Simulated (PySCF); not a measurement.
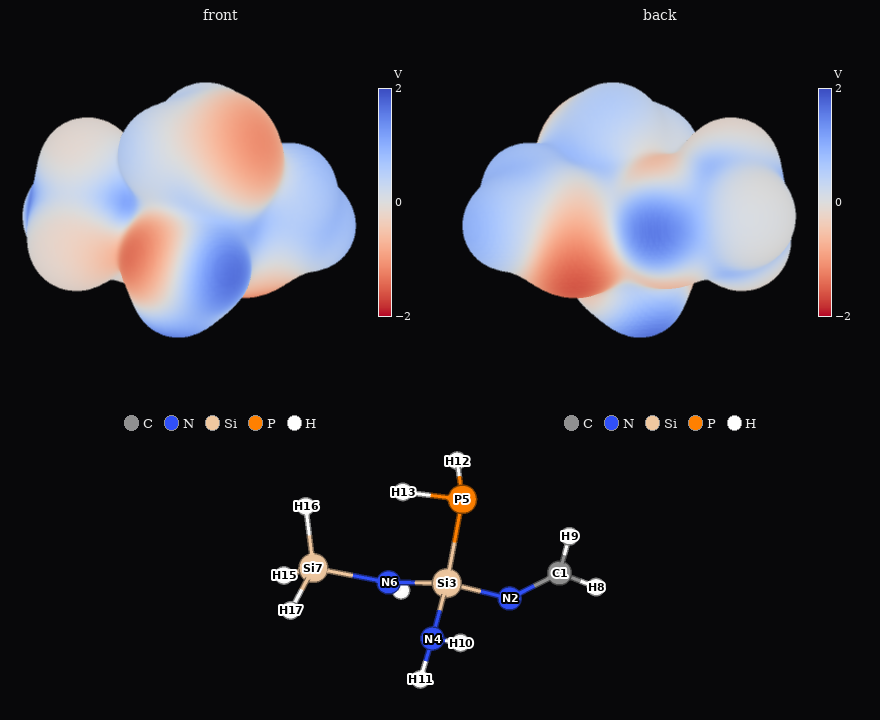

Figure 1: CH$_{10}$N$_{3}$PSi$_{2}$. The molecular electrostatic potential painted on the density surface at 0.002 e/bohr³, seen from the front and from behind; red is negative and blue positive. The bare structure is drawn below in the same view.

Geometry: GFN2-xTB.

These are results of PySCF 2.14.0, PBE0/pcSseg-1, SCF density, gas phase, non-relativistic, not measurements.

```yaml
atoms:
  - { symbol: C, position_ang: [-2.8002, 1.0132, 0.1144] }
  - { symbol: N, position_ang: [-1.9550, 0.3326, -0.4991] }
  - { symbol: Si, position_ang: [-0.2265, 0.3781, -0.2319] }
  - { symbol: N, position_ang: [0.6400, 1.1887, -1.4857] }
  - { symbol: P, position_ang: [0.2509, 1.5510, 1.6336] }
  - { symbol: N, position_ang: [0.2077, -1.2941, -0.2653] }
  - { symbol: Si, position_ang: [1.7746, -1.9798, -0.0261] }
  - { symbol: H, position_ang: [-3.8500, 0.9354, -0.1541] }
  - { symbol: H, position_ang: [-2.5557, 1.7019, 0.9349] }
  - { symbol: H, position_ang: [0.5549, 2.1895, -1.5595] }
  - { symbol: H, position_ang: [0.6292, 0.7699, -2.4010] }
  - { symbol: H, position_ang: [-0.2184, 0.5750, 2.4959] }
  - { symbol: H, position_ang: [1.5494, 1.0981, 1.7344] }
  - { symbol: H, position_ang: [-0.5595, -1.9250, -0.4221] }
  - { symbol: H, position_ang: [1.5860, -3.4190, -0.2099] }
  - { symbol: H, position_ang: [2.2539, -1.6856, 1.3308] }
  - { symbol: H, position_ang: [2.7118, -1.4178, -0.9992] }
```

> Where is the surface potential most negative and most positive?

The most negative region (about −1.5 V) lies over N2, the most positive (about +1.6 V) over H10, H11 and H14. N2 is a likely acceptor of a hydrogen bond.

> How polar is the molecule by this calculation?

Its dipole moment is 1.13 D.

Run time: the PBE0/pcSseg-1 NMR shielding run behind this (17 atoms in its input) took 46 s of wall time on one thread of Arm Neoverse V1, with a peak memory of 0.85 GiB. The host was shared with other jobs.
